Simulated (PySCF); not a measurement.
## NMR shielding calculation of C₅H₉NSe

C₅H₉NSe, SMILES NCC1=CCC[Se]1, computed with GIAO PBE0/pcSseg-1 NMR shielding, non-relativistic, gas phase (PySCF 2.14.0).

The geometry comes from this level: GFN2-xTB, NEB image 0 of 0 to 8. It belongs to a series of runs on one base structure; here: NEB image 0 of 0 to 8. Figures and captions count atoms from 1; the log counts them from 0 in places.

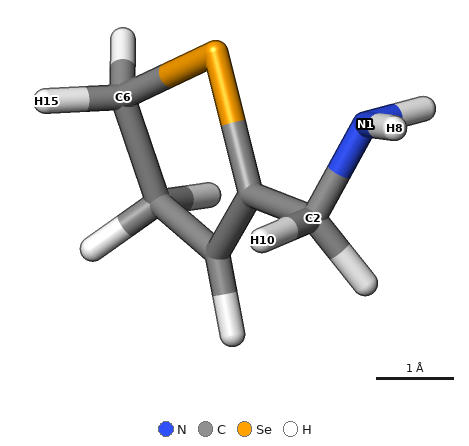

*The input geometry (stick view, seen at a tilt; atoms are numbered from 1 in the order of the input).*

Results in brief

- outcome: converged
- total energy: −2651.357802 hartree
- HOMO: −5.38 eV
- LUMO: 0.45 eV
- dipole moment: 2.12 D
- isotropic shielding, N: 217.0 ppm
- isotropic shielding, C: 19.5 to 157.0 ppm
- isotropic shielding, Se: 1403.8 ppm
- isotropic shielding, H: 26.4 to 30.7 ppm
- hardware: 1 CPU thread, shared host
- wall time: 92 s
- peak memory: 0.83 GiB

Notes

Spin–orbit coupling is left out, which matters for the heavy atoms.

The input
```
{"job": {"kind": "nmr", "xc": "PBE0", "basis": "pcSseg-1", "pop": false}, "charge": 0, "multiplicity": 1}
N     -2.468600     0.563200     0.783600
C     -1.879500    -0.422000    -0.108800
C     -0.405500    -0.179300    -0.102200
C      0.615300    -0.987100    -0.353500
C      1.998600    -0.421600    -0.206800
C      1.912100     1.103900    -0.202500
Se     0.083400     1.600800     0.381300
H     -3.472100     0.636300     0.660700
H     -2.282600     0.321000     1.751300
H     -2.266300    -0.238100    -1.117100
H     -2.102500    -1.467800     0.156500
H      0.496600    -2.026500    -0.618100
H      2.430700    -0.787300     0.731000
H      2.648100    -0.760900    -1.017200
H      2.042000     1.508400    -1.207900
H      2.642800     1.566100     0.458400
```

The first line tells a small driver script what to run in PySCF; the rest is the geometry in Å.

Run as:
```bash
OMP_NUM_THREADS=1 python <driver script> task.json out
```

Log
```
coarse grid: 60600 points
cycle   1  E = -2651.3095017606  dE = -9.096e-02  |g| = 7.534e-01  |ddm| = 3.885e+00
cycle   2  E = -2651.3055536217  dE =  3.948e-03  |g| = 5.748e-01  |ddm| = 8.365e-01
cycle   3  E = -2651.3504523934  dE = -4.490e-02  |g| = 1.725e-01  |ddm| = 5.923e-01
cycle   4  E = -2651.3573747256  dE = -6.922e-03  |g| = 3.959e-02  |ddm| = 2.296e-01
cycle   5  E = -2651.3577713457  dE = -3.966e-04  |g| = 1.865e-02  |ddm| = 6.891e-02
cycle   6  E = -2651.3578523935  dE = -8.105e-05  |g| = 2.443e-03  |ddm| = 1.807e-02
cycle   7  E = -2651.3578535576  dE = -1.164e-06  |g| = 1.377e-03  |ddm| = 3.661e-03
final grid: 128456 points
cycle   8  E = -2651.3578012519  dE =  5.649e-07  |g| = 2.107e-03  |ddm| = 3.936e-03
cycle   9  E = -2651.3577994808  dE =  1.771e-06  |g| = 3.417e-03  |ddm| = 5.082e-03
cycle  10  E = -2651.3578022684  dE = -2.788e-06  |g| = 2.984e-04  |ddm| = 3.188e-03
cycle  11  E = -2651.3578022894  dE = -2.097e-08  |g| = 2.870e-05  |ddm| = 3.077e-04
cycle  12  E = -2651.3578022896  dE = -2.146e-10  |g| = 4.645e-06  |ddm| = 3.535e-05
```

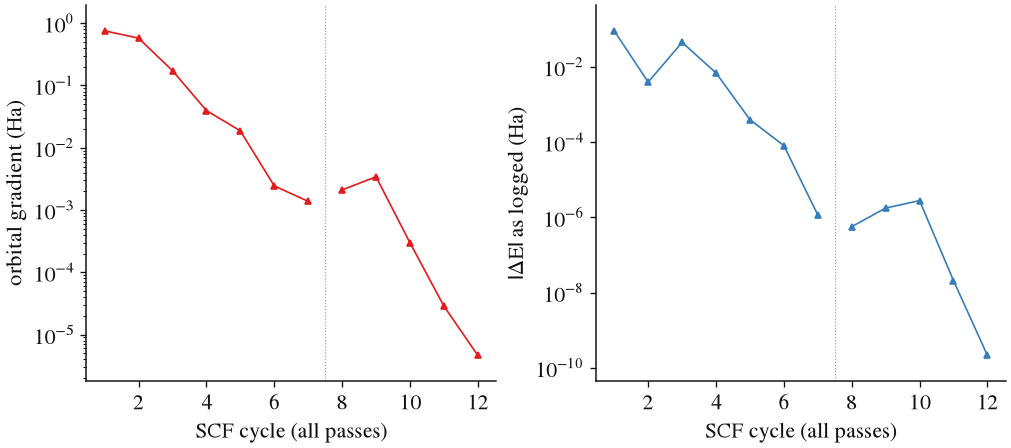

*Convergence of the self-consistent field: orbital gradient and size of the energy change against the SCF cycle. The dotted line marks the change from a coarse to the final integration grid.*

The first 7 cycles use a coarse grid, the final grid takes over at cycle 8, and the field converges after 12 cycles in all.

```
converged SCF energy = -2651.3578022896

GIAO shielding tensors (ppm)
atom      isotropic    diamagn.    paramagn.     s11        s22        s33       span
  0 N      217.013     314.204     -97.191    180.165    222.165    248.710     68.545
  1 C      141.106     241.502    -100.396    125.069    143.037    155.212     30.143
  2 C       19.501     259.536    -240.035    -60.695     42.970     76.228    136.923
  3 C       68.904     250.730    -181.826    -23.103     91.646    138.169    161.272
  4 C      144.762     247.017    -102.255    109.401    156.189    168.697     59.295
  5 C      157.044     247.667     -90.623    123.418    170.622    177.092     53.674
  6 Se    1403.797    2996.615   -1592.818   1027.089   1075.408   2108.894   1081.805
  7 H       30.497      28.297       2.200     23.325     26.199     41.967     18.642
  8 H       30.749      30.811      -0.062     24.791     29.179     38.277     13.486
  9 H       28.197      28.159       0.039     23.733     26.986     33.873     10.140
 10 H       27.756      29.172      -1.416     22.633     27.315     33.321     10.688
 11 H       26.355      32.382      -6.027     23.876     25.166     30.021      6.145
 12 H       28.547      29.066      -0.519     23.639     26.874     35.127     11.489
 13 H       28.713      28.667       0.046     23.645     26.651     35.842     12.197
 14 H       28.697      29.739      -1.041     21.889     27.180     37.022     15.133
 15 H       29.184      29.243      -0.060     24.115     26.787     36.649     12.535
```

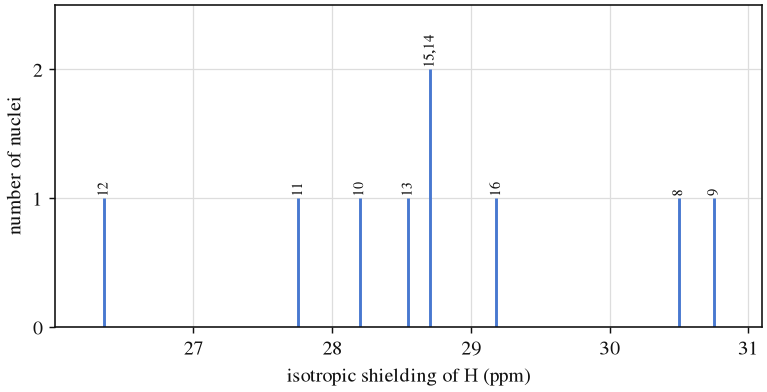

*Isotropic shieldings of the hydrogen nuclei in this fixed geometry, labelled by atom number; shielding grows to the right, so chemical shift grows to the left.*

The least shielded is H12 (26.4 ppm), the most shielded H9 (30.7 ppm).

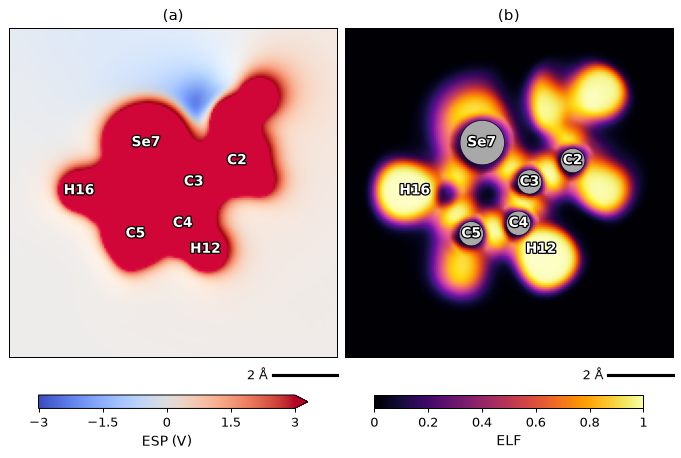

*(a) molecular electrostatic potential; (b) electron localisation function on the plane of atoms C2, C3 and Se7. Grey discs, where drawn, cover atomic cores.*

C–C (1.33 Å): the ELF peaks at about 0.90 between the atoms; a multiple bond by its length, whose ELF region spreads away from the axis. C–Se (1.91 Å): the ELF peaks at about 0.90 between the atoms, which marks a shared electron pair. C–C (1.49 Å): the ELF peaks at about 0.95 between the atoms, which marks localised, shared-pair bonding.

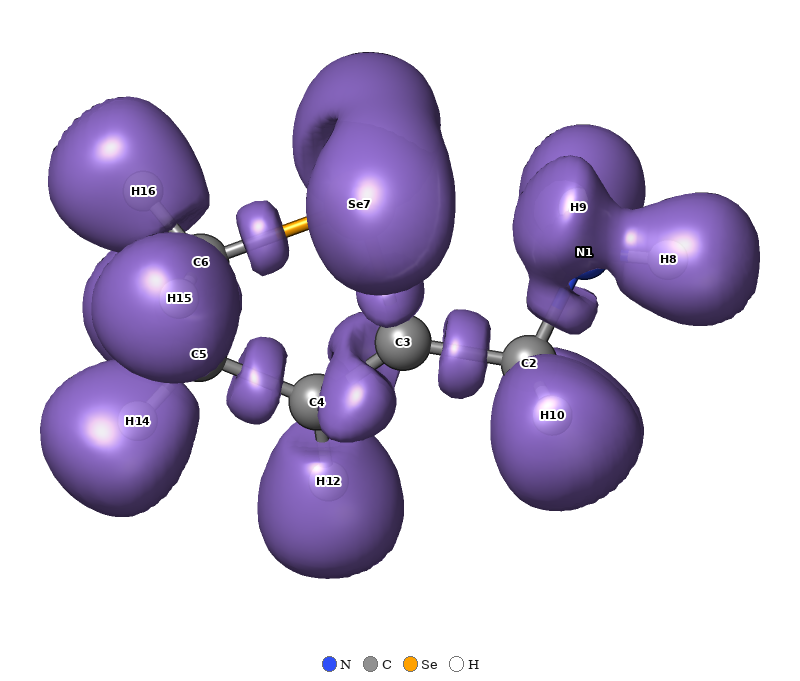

*Isosurface of the electron localisation function at 0.75 (purple), seen at a tilt. Core shells and regions of very low density are left out.*

Along the contacts the grid gives the following. C–C (1.33 Å): the ELF peaks at about 0.90 between the atoms (a multiple bond by its length, whose ELF region spreads away from the axis). C–N (1.45 Å): the ELF peaks at about 0.95 between the atoms, which marks localised, shared-pair bonding.

Hardware: one thread of Intel Xeon at 2.5 GHz. The machine was shared with other jobs.
